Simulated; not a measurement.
# States layer by layer in Sc/Pb(111)

The density of states of Sc/Pb(111), projected onto the atoms of each layer (PBE, 5 × 5 k-points in the plane). Symbols along the top name the layers, the dashed line is the Fermi level. The brightest or darkest 1 % of values share one colour.

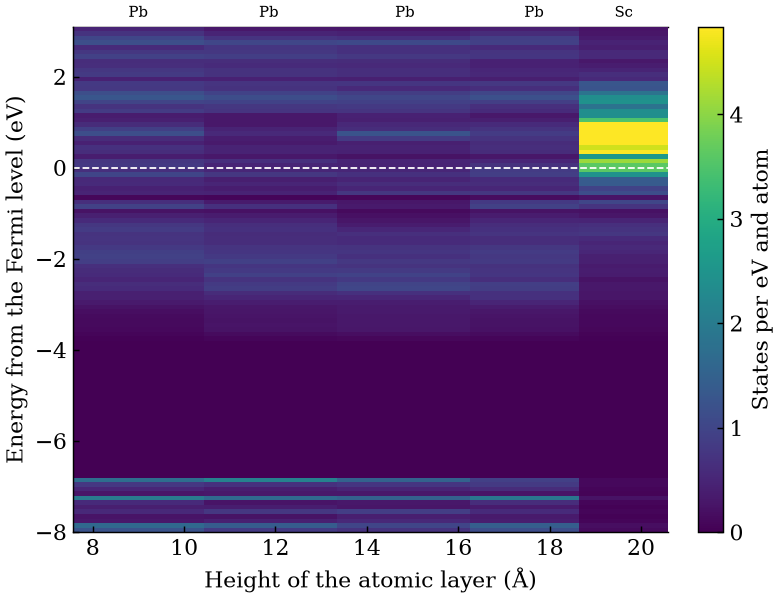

Within 1 eV of the Fermi level the Sc layer at 19.6 Å (one atom a cell, where full layers have four) has the most states, 3.77 per eV and atom, and the Pb layer at 11.9 Å the fewest, 0.44. There is one Sc atom to 42.4 Å² of surface. Sc sits on the upper face alone, in fcc hollows; whether it would rather sit elsewhere isn't told here. The lower face is bare. Only some of the empty bands were computed, so the map stops below the last of them and may lack states near its top. Spin–orbit coupling is left out.

The run (relaxation of atoms and DOS, PBE, ScPb16, 17 atoms, k-mesh 5×5×1, cutoff 420 eV) took 2.9 min on 4 threads of Arm Neoverse V2, shared host.
